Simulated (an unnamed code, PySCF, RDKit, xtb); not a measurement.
**Solving C2BeS2, step by step**

Only the formula C2BeS2 is given. Aim: find the structure of lowest free energy at 200 K, then its properties.

Plan: many cheap relaxations first (GFN2-xTB), then density-functional screening, relaxation at PBE0-D3(BJ)/pcseg-1, vibrations and a final energy. The numbers are computed, not measured.

7 further runs of the same task are left out: 1 that didn't finish, 6 set aside as unsound or not needed.

**1. Possible bonding patterns**

A program enumerates the bonding patterns with one Lewis structure each (two rings at most, one unusual centre or charged pair), with their diastereomers. O–O, O–halogen and N–halogen bonds and N–N–N chains are not drawn. That gives 15 candidates.

c128 S=C1[C][Be][S]1 (triplet); c177 S=[C]1[Be-]2[S+]=[C]21; c240 [Be]1[C]2=S=[C]1S2; c252 [C]=C1[S][Be][S]1 (triplet); c332 [C+]1=[C]2S[S][Be-]12; c358 S=[C]1[Be][C]1=S; c385 [C]=C1[S][Be][S]1; c411 [C]=[C]1[Be][S]S1; c510 [C]=[C]1[Be][S]S1 (triplet); c529 [Be]1[c]2ss[c]21; c682 [C+]1=C2[S][Be-]1[S]2; c785 S=C=[C]1[Be][S]1; c843 [Be]1[C][C]12SS2 (triplet); c900 [Be]1[C][C]12SS2; c943 S=C1[C][Be][S]1.

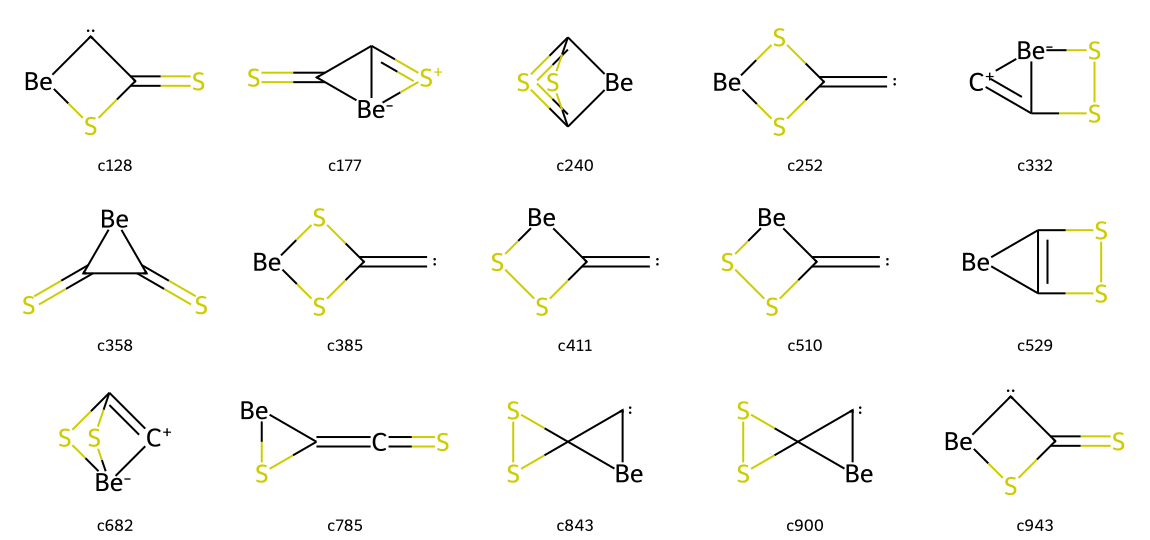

Structural formulas of the candidates.

Candidates are built by distance geometry, with a force field where one applies, in up to four conformers (letters a to d). 16 starts with atoms placed at random are added, to find patterns that the rules miss.

**2. Search with GFN2-xTB**

All 35 starts are relaxed the same way. One of them, c148 (atoms placed at random), in full:

start.xyz reads:

```xyz
5
c148
C      0.583150    -1.863090     0.076780
C      1.009010     0.360390     1.303560
Be    -1.307050    -0.601940     0.722850
S      0.553380     1.101490    -0.062470
S      1.049200    -0.776470    -1.596310
```

Launch:

```sh
$ xtb start.xyz --gfn 2 --opt
```

What it wrote, cut to the lines that bear on the results:

```text
* xtb version 6.7.1
[...]
          :  # basis functions                  32          :
[...]
          :  # electrons                        22          :
[...]
          :  Hamiltonian                  GFN2-xTB          :
[...]
          :  net charge                          0          :
          :  unpaired electrons                  0          :
[...]
   *** convergence criteria satisfied after 103 iterations ***
[...]
   *** GEOMETRY OPTIMIZATION CONVERGED AFTER 23 ITERATIONS ***
[...]
   *** convergence criteria satisfied after 3 iterations ***
[...]
         ::                     SUMMARY                     ::
         :::::::::::::::::::::::::::::::::::::::::::::::::::::
         :: total energy             -11.265831405666 Eh    ::
         :: gradient norm              0.000134154357 Eh/a0 ::
         :: HOMO-LUMO gap              1.127814018714 eV    ::
         ::.................................................::
         :: SCC energy               -11.357398893413 Eh    ::
         :: -> isotropic ES           -0.060215616490 Eh    ::
         :: -> anisotropic ES         -0.000566195691 Eh    ::
         :: -> anisotropic XC         -0.013076713806 Eh    ::
         :: -> dispersion             -0.004087936279 Eh    ::
         :: repulsion energy           0.091567487747 Eh    ::
         :: add. restraining           0.000000000000 Eh    ::
         :: total charge              -0.000000000001 e     ::
         :::::::::::::::::::::::::::::::::::::::::::::::::::::
[...]
        11        2.0000           -0.3717438             -10.1157 (HOMO)
        12                         -0.3302974              -8.9878 (LUMO)
[...]
          | TOTAL ENERGY              -11.265831405666 Eh   |
          | GRADIENT NORM               0.000134154357 Eh/α |
          | HOMO-LUMO GAP               1.127814018714 eV   |
           -------------------------------------------------
[...]
```

**3. What the search left**

30 of the 35 relaxations converged; 10 ended on a minimum already found. 20 distinct structures remain:

| label | start | SMILES after | spin | energy (kcal/mol) | note |
| --- | --- | --- | --- | --- | --- |
| c059 | random | S=C=[C]1[Be][S]1 | singlet | 0.0 |  |
| c154 | random and drawn | [Be]1[S][C][C][S]1 ‡ | singlet | 6.4 |  |
| c332a | drawn and random | [C]1[Be]2[S][S][C]12 ‡ | singlet | 6.6 |  |
| c597 | random | [S][Be][C][C][S] ‡ | singlet | 10.0 |  |
| c843b | drawn | [S][Be][C][C][S] ‡ | triplet | 11.6 | bonds changed |
| c128b | drawn | S=C=[C]1[Be][S]1 | triplet | 22.7 | bonds changed |
| c943a | drawn | [Be][S][C][C][S] ‡ | singlet | 27.8 | bonds changed |
| c529a | drawn and random | [Be]1[c]2ss[c]21 | singlet | 28.2 |  |
| c358a | drawn | S=[C]1[Be][C]1=S | singlet | 29.9 |  |
| c339 | random | [Be]1[S][S]2[C][C]12 ‡ | singlet | 32.0 |  |
| c728 | random | [S]1[Be]2[C]3[S][C]123 ‡ | singlet | 32.7 |  |
| c783 | random | [S]1[Be]2[C]3[C]1[S]23 ‡ | singlet | 39.0 |  |
| c682a | drawn | [Be]12[S]3[C]4[S]1[C]243 ‡ | singlet | 39.4 | bonds changed |
| c913 | random | [S]1[Be]2[C]3[C]1[S]23 ‡ | singlet | 39.5 |  |
| c994 | random | [Be]1[S][C]2[S][C]12 ‡ | singlet | 40.5 |  |
| c619 | random | [Be]1[S][C]2[S][C]12 ‡ | singlet | 40.5 |  |
| c148 | random | [C]1[S][Be]12[C][S]2 ‡ | singlet | 60.4 |  |
| c959 | random | [C]1[S]2[Be]3[C]2[S]13 ‡ | singlet | 71.9 |  |
| c240a | drawn | [Be]1[C]2[S][C][S]12 ‡ | singlet | 78.0 | bonds changed |
| c510a | drawn | [Be].[C][C][S][S] ‡ | triplet | 127.2 | fell apart |

‡ marks the bonded skeleton alone, with all bonds drawn single: no Lewis structure was assigned that passes a check against the bond lengths.

GFN2-xTB has no spin polarisation, so it can't rank spin states and is rough for open shells.

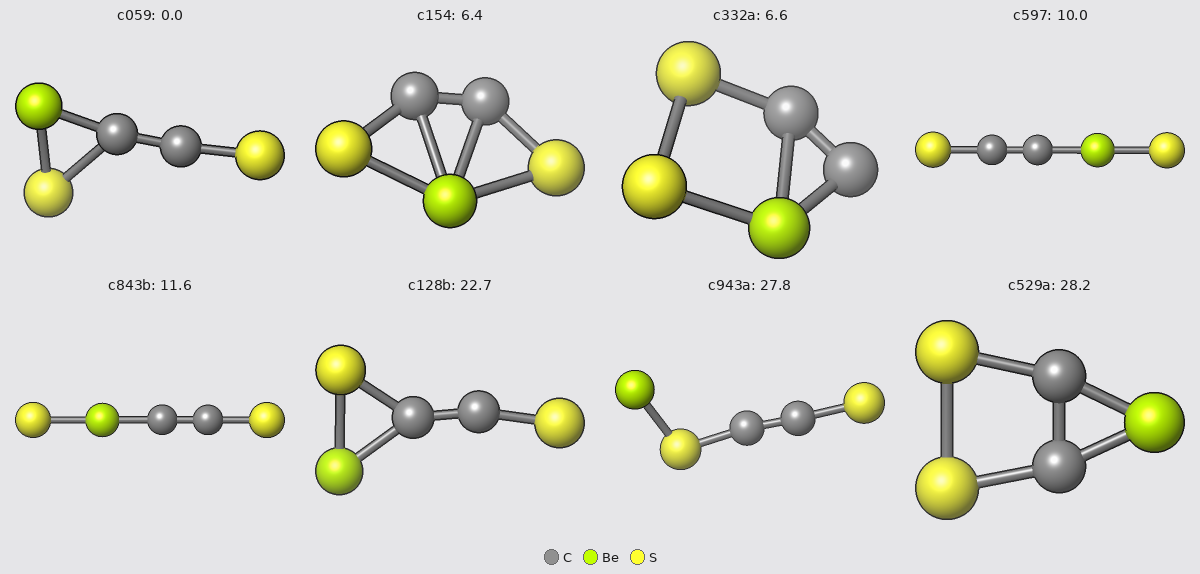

The 8 lowest minima that did not fall apart, with their GFN2-xTB energies in kcal/mol.

**4. Screening with a density functional**

A choice of the minima (the low ones first, few conformers of a pattern, up to a cap) and the lowest that fell apart get a single point at r2SCAN-D4/def2-SVP on the tight-binding geometry, and one at HF/STO-3G for comparison. The lowest singlets are also tried as triplets at the same geometry (label ending in t). The first, c059:

input.yaml reads:

```yaml
crystal:
  periodic: [false, false, false]
  atoms:
    - {symbol: C, position_ang: [-0.109489, 0.627454, -0.148842]}
    - {symbol: C, position_ang: [-0.997754, -0.152923, 0.333390]}
    - {symbol: Be, position_ang: [0.933680, 1.812553, -0.589259]}
    - {symbol: S, position_ang: [-2.135178, -0.998630, 1.000741]}
    - {symbol: S, position_ang: [1.152941, 0.160436, -1.493020]}
basis:
  gaussian: {orbitals: def2-SVP}
hamiltonian: {xc: r2scan, dispersion: d4}
scf: {lower_state_search: "off"}
```

Launch:

```sh
$ dft run input.yaml --threads 2 --pin off --max-ram 4350MiB --events-out events.jsonl --progress --plain --runs-dir runs
```

What it wrote, cut to the lines that bear on the results:

```text
Warning: RAYON_NUM_THREADS=2 ignored (pool sized by the plan → 2); use --threads N
Functional definition: r2SCAN
  name "r2SCAN"
[...]
860 factors; their error is unknown
[...]
mean field -24131.87710354 eV, -886.8301263814 hartree, gradient 8.6e-6 eV, S^2 0.000000; 0 other end points of the search recorded, 0 dependent functions left out
reference -24131.87711500 eV, -886.8301268024 hartree; 24, 24 occupied and 49, 49 virtual orbitals, 860 factors
Total energy: -24131.91376329 eV, -886.8314736023 hartree
Checks for a lower state left out: stability, starts, cluster_reference, orbital_swaps, neighbouring_geometries, increment
```

Run time: 1.9 s. Hardware: 2 threads of Arm Neoverse N1, shared host.

Relative energies in kcal/mol, each column from its lowest structure that stays in one piece:

| label | SMILES | spin | GFN2-xTB | HF/STO-3G | r2SCAN-D4/def2-SVP |
| --- | --- | --- | --- | --- | --- |
| c843b | [S][Be][C][C][S] ‡ | triplet | 11.6 | 0.0 | 0.0 |
| c154 | [Be]1[S][C][C][S]1 ‡ | singlet | 6.4 | 35.8 | 2.8 |
| c059 | S=C=[C]1[Be][S]1 | singlet | 0.0 | 65.0 | 13.8 |
| c332a | [C]1[Be]2[S][S][C]12 ‡ | singlet | 6.6 | 45.3 | 16.5 |
| c128b | S=C=[C]1[Be][S]1 | triplet | 22.7 | 45.4 | 17.8 |
| c597 | [S][Be][C][C][S] ‡ | singlet | 10.0 | 84.9 | 18.3 |
| c154t | [Be]1[S][C][C][S]1 ‡ | triplet | – | – | 47.0 |
| c358a | S=[C]1[Be][C]1=S | singlet | 29.9 | 139.9 | 49.1 |
| c943a | [Be][S][C][C][S] ‡ | singlet | 27.8 | 131.3 | 51.3 |
| c529a | [Be]1[c]2ss[c]21 | singlet | 28.2 | 81.3 | 51.5 |
| c332at | [C]1[Be]2[S][S][C]12 ‡ | triplet | – | – | 70.3 |
| c510a | [Be].[C][C][S][S] ‡ | triplet | 127.2 | 160.3 | 190.4 |

‡ marks the bonded skeleton alone, with all bonds drawn single: no Lewis structure was assigned that passes a check against the bond lengths.

**5. A second chance for lost patterns**

Some ordinary bonding patterns rearranged or fell apart under GFN2-xTB. Their starts are relaxed at r2SCAN-D4/def2-SVP instead (label ending in r). The first, c240ar:

input.yaml reads:

```yaml
crystal:
  periodic: [false, false, false]
  atoms:
    - {symbol: C, position_ang: [-0.763212, -4.332407, -1.826055]}
    - {symbol: C, position_ang: [-1.043512, -2.125545, -1.929717]}
    - {symbol: Be, position_ang: [-2.418097, -3.963280, -1.394691]}
    - {symbol: S, position_ang: [-1.837415, -3.294413, -1.599214]}
    - {symbol: S, position_ang: [0.374598, -3.034955, -2.308187]}
basis:
  gaussian: {orbitals: def2-SVP}
relax: {f_tol: 0.01}
hamiltonian: {xc: r2scan, dispersion: d4}
scf: {lower_state_search: "off"}
```

Launch:

```sh
$ dft run input.yaml --threads 2 --pin off --max-ram 4350MiB --events-out events.jsonl --progress --plain --runs-dir runs
```

What it wrote, cut to the lines that bear on the results:

```text
Warning: RAYON_NUM_THREADS=2 ignored (pool sized by the plan → 2); use --threads N
[...]
[... 2 set-up lines as earlier in the session ...]
[...]
860 factors; their error is unknown
[...]
mean field -24081.62522415 eV, -884.9834038758 hartree, gradient 7.4e-6 eV, S^2 0.000000; 0 other end points of the search recorded, 0 dependent functions left out
[...]
reference -24081.62523424 eV, -884.9834042465 hartree; 24, 24 occupied and 49, 49 virtual orbitals, 860 factors
[...]
Atom 1 at    -0.898314    -2.248510    -1.930897 Å, force    -0.002863    -0.000062    -0.000193 eV/Å
Atom 2 at    -2.059878    -4.267862    -1.464198 Å, force    -0.002310    -0.000340    -0.001549 eV/Å
Atom 3 at    -2.510705    -2.373447    -1.397853 Å, force     0.001055     0.001076     0.001406 eV/Å
Atom 4 at     0.355552    -3.271403    -2.325436 Å, force     0.001351    -0.001903    -0.000767 eV/Å
Dipole moment:    -0.243946    -0.205368     0.079330 e Å
Checks for a lower state left out: stability, starts, cluster_reference, orbital_swaps, neighbouring_geometries, increment
```

It took 44 s on 2 threads of Arm Neoverse N1, shared host.

Energies at r2SCAN-D4/def2-SVP after that relaxation, from the lowest structure of the screen (which was not relaxed at this level):

| label | SMILES | spin | energy (kcal/mol) |
| --- | --- | --- | --- |
| c240ar | [Be]1[C][S][C][S]1 ‡ | singlet | 82.1 |

‡ marks the bonded skeleton alone, with all bonds drawn single: no Lewis structure was assigned that passes a check against the bond lengths.

**6. Relaxing the best candidates**

6 candidates are relaxed at PBE0-D3(BJ)/pcseg-1 (chosen among the lowest in one piece, with other spins of them). The first, c843b:

input.yaml reads:

```yaml
crystal:
  periodic: [false, false, false]
  atoms:
    - {symbol: C, position_ang: [-1.159582, -3.523620, -1.931074]}
    - {symbol: C, position_ang: [-1.186079, -4.482071, -2.722074]}
    - {symbol: Be, position_ang: [-1.134507, -2.272199, -0.884747]}
    - {symbol: S, position_ang: [-1.096296, -0.823234, 0.320883]}
    - {symbol: S, position_ang: [-1.222533, -5.714382, -3.748127]}
basis:
  gaussian:
    orbitals: pcseg-1.json
magnetization:
  spin_polarized: true
  initial_magnetization: 2
hamiltonian:
  xc: pbe0
  dispersion: d3bj
relax:
  f_tol: 0.003
```

The basis set pcseg-1 is read from a file made from the Basis Set Exchange's data (not shown).

Launch:

```sh
$ dft run input.yaml --threads 2 --pin off --max-ram 4350MiB --events-out events.jsonl --progress --plain --runs-dir runs
```

What it wrote, cut to the lines that bear on the results:

```text
Warning: RAYON_NUM_THREADS=2 ignored (pool sized by the plan → 2); use --threads N
[...]
Functional definition: PBE0
  name "PBE0"
[...]
836 factors; integrals over basis functions are off by at most 2.6e-4 eV
[...]
mean field -24131.46205076 eV, -886.8148734731 hartree, gradient 2.1e-10 eV, S^2 2.023968; 6 other end points of the search recorded, 0 dependent functions left out
[...]
Atom 0 at    -1.163158    -3.518227    -1.922519 Å, force    -0.000424    -0.000137    -0.000113 eV/Å
Atom 1 at    -1.188081    -4.486675    -2.727825 Å, force    -0.000059    -0.000354    -0.000052 eV/Å
Atom 2 at    -1.131962    -2.274007    -0.887290 Å, force     0.000169     0.000128     0.000192 eV/Å
Atom 3 at    -1.096005    -0.824126     0.319529 Å, force     0.000089     0.000180     0.000028 eV/Å
Atom 4 at    -1.219791    -5.712472    -3.747035 Å, force     0.000225     0.000184    -0.000054 eV/Å
Dipole moment:    -0.005300    -0.212947    -0.177241 e Å
```

Run time: 7.7 min. Hardware: 2 threads of Arm Neoverse N1, shared host.

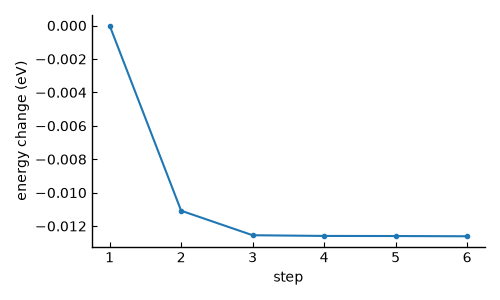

Energy along the run, all evaluated steps.

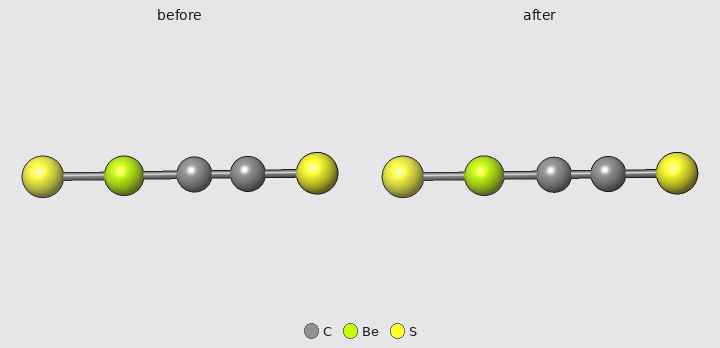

Before and after, at one scale.

After the run. Bond lengths: C1–C2 1.260 Å, C1–Be3 1.619 Å, Be3–S4 1.887 Å, C2–S5 1.594 Å. Angles: C1–C2–S5 180.0°, C2–C1–Be3 180.0°, C1–Be3–S4 180.0°.

**7. After refinement**

| label | spin | r2SCAN-D4/def2-SVP (kcal/mol) | PBE0-D3(BJ)/pcseg-1, relaxed (kcal/mol) | time | note |
| --- | --- | --- | --- | --- | --- |
| c154 | singlet | 2.8 | 0.0 | 11 s | rearranged to [S]1[C]2[C]3[S][Be]123 ‡ |
| c843b | triplet | 0.0 | 9.6 | 7.7 min |  |
| c332a | singlet | 16.5 | 14.9 | 14 s |  |
| c059 | singlet | 13.8 | 17.1 | 13 s |  |
| c128b | triplet | 17.8 | 25.3 | 43 s |  |
| c597 | singlet | 18.3 | 32.3 | 9.6 s |  |

‡ marks the bonded skeleton alone, with all bonds drawn single: no Lewis structure was assigned that passes a check against the bond lengths.

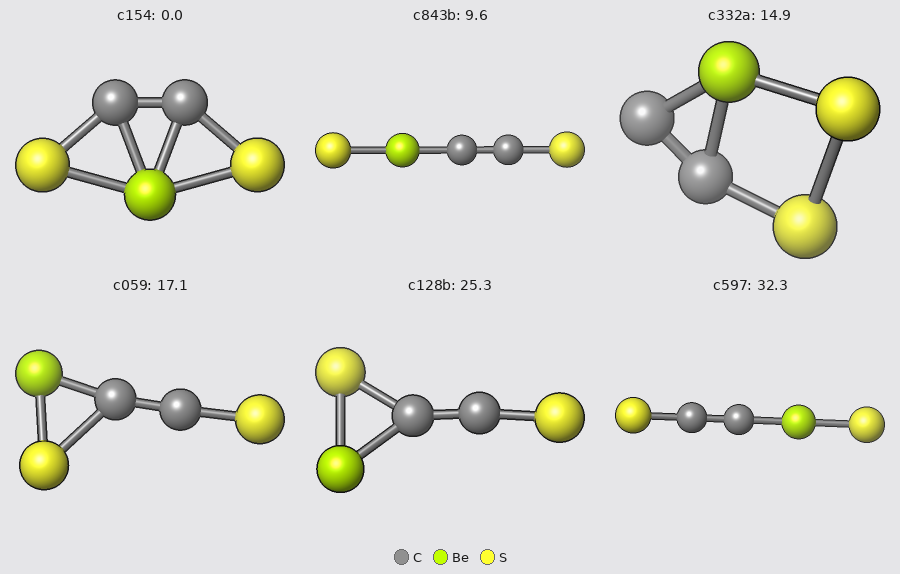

The relaxed structures, with energies at PBE0-D3(BJ)/pcseg-1 in kcal/mol.

**8. Harmonic analysis of the finalists**

The lowest few in one piece go on as finalists (c059, c128b, c597 drop out). Harmonic vibrations at PBE0-D3(BJ)/pcseg-1 test each finalist and give the zero-point energy and the thermal terms. The first, c154:

input.yaml reads:

```yaml
basis:
  gaussian:
    orbitals: pcseg-1.json
crystal:
  periodic: [false, false, false]
  atoms:
    - {symbol: C, position_ang: [0.603519, 0.863405, 0.983779]}
    - {symbol: C, position_ang: [0.651368, 1.020014, -0.247822]}
    - {symbol: Be, position_ang: [-0.482956, -0.270357, 0.170657]}
    - {symbol: S, position_ang: [-0.199854, -0.122698, 2.137977]}
    - {symbol: S, position_ang: [-0.051797, 0.361636, -1.669780]}
hamiltonian:
  xc: {name: PBE0}
  dispersion: d3bj
scf:
  lower_state_search: off
phonons: {}
```

The basis set pcseg-1 is read from a file made from the Basis Set Exchange's data (not shown).

Launch:

```sh
$ dft run input.yaml --threads 2 --pin off --max-ram 4350MiB --events-out events.jsonl --progress --plain --runs-dir runs
```

What it wrote, cut to the lines that bear on the results:

```text
Warning: RAYON_NUM_THREADS=2 ignored (pool sized by the plan → 2); use --threads N
[... 2 set-up lines as earlier in the session ...]
[...]
840 factors; integrals over basis functions are off by at most 3.2e-4 eV
[...]
mean field -24131.85063156 eV, -886.8291535540 hartree, gradient 1.9e-6 eV, S^2 0.000000; 0 other end points of the search recorded, 0 dependent functions left out
[...]
Atom 3 at    -0.199854    -0.122698     2.137977 Å, force    -0.000161    -0.000247     0.000919 eV/Å
Atom 4 at    -0.051797     0.361636    -1.669780 Å, force    -0.000318    -0.000280    -0.000814 eV/Å
Dipole moment:    -0.230641    -0.251754    -0.041016 e Å
Vibrations: 209.19 298.77 362.76 558.33 561.13 791.46 800.37 918.18 2036.04 cm⁻¹, zero-point energy 0.405194 eV
Checks for a lower state left out: stability, starts, cluster_reference, orbital_swaps, neighbouring_geometries, increment
```

It took 48 s on 2 threads of Arm Neoverse N1, shared host.

**9. Zero-point energy and free-energy terms**

At 200 K and 1 atm, ideal gas, rigid rotor and harmonic oscillator:

| label | SMILES | spin | point group | lowest mode (cm⁻¹) | zero-point (kcal/mol) | G − E (kcal/mol) |
| --- | --- | --- | --- | --- | --- | --- |
| c154 | [S]1[C]2[C]3[S][Be]123 ‡ | singlet | C2v | 209 | 9.3 | -1.5 |
| c843b | [S][Be][C][C][S] ‡ | triplet | C∞v | 70 | 8.3 | -3.0 |
| c332a | [C]1[Be]2[S][S][C]12 ‡ | singlet | Cs | 263 | 9.1 | -2.0 |

‡ marks the bonded skeleton alone, with all bonds drawn single: no Lewis structure was assigned that passes a check against the bond lengths.

**10. Last filter: a higher level**

Each finalist gets a single point at CCSD(T)/def2-TZVPP.

c154, CCSD(T)/def2-TZVPP:

input.yaml reads:

```yaml
crystal:
  periodic: [false, false, false]
  atoms:
    - symbol: C
      position_ang: [0.603519, 0.863405, 0.983779]
    - symbol: C
      position_ang: [0.651368, 1.020014, -0.247822]
    - symbol: Be
      position_ang: [-0.482956, -0.270357, 0.170657]
    - symbol: S
      position_ang: [-0.199854, -0.122698, 2.137977]
    - symbol: S
      position_ang: [-0.051797, 0.361636, -1.669780]
basis:
  gaussian:
    orbitals: def2-TZVPP
correlation:
  method: ccsd_t
  frozen_orbitals: {C: 1, Be: 0, S: 5}
```

Launch:

```sh
$ dft run input.yaml --threads 2 --pin off --max-ram 4350MiB --events-out events.jsonl --progress --plain --runs-dir runs
```

What it wrote, cut to the lines that bear on the results:

```text
Warning: RAYON_NUM_THREADS=2 ignored (pool sized by the plan → 2); use --threads N
Functional definition: HF
  name "HF"
[...]
1037 factors; integrals over basis functions are off by at most 6.3e-4 eV
[...]
mean field -24093.59820842 eV, -885.4234029321 hartree, gradient 2.7e-6 eV, S^2 0.000000; 0 other end points of the search recorded, 0 dependent functions left out; unrestricted orbitals would lower it
12 core orbitals not correlated: weight in the atoms' cores, before any rotation towards them, 1.000 or more for the frozen orbitals, at most 0.000 for the correlated occupied ones
reference -24093.59820842 eV, -885.4234029321 hartree; 12, 12 occupied and 141, 141 virtual orbitals, 1037 factors
second order -19.35198914 eV of doubles, -0.00000000 eV of singles
cycle   1  -19.18257096 eV  change    1.7e-1 eV  update   1.3e-1
[...]
cycle  11  -19.95188269 eV  change   -5.2e-6 eV  update   8.4e-6
perturbative correction -1.21911515 eV, -0.0448016553 hartree
Total energy: -24114.76920626 eV, -886.2014227523 hartree
```

It took 54 s on 2 threads of Arm Neoverse N1, shared host; peak memory 1.3 GiB.

(Part 1 of 2 ends here.)
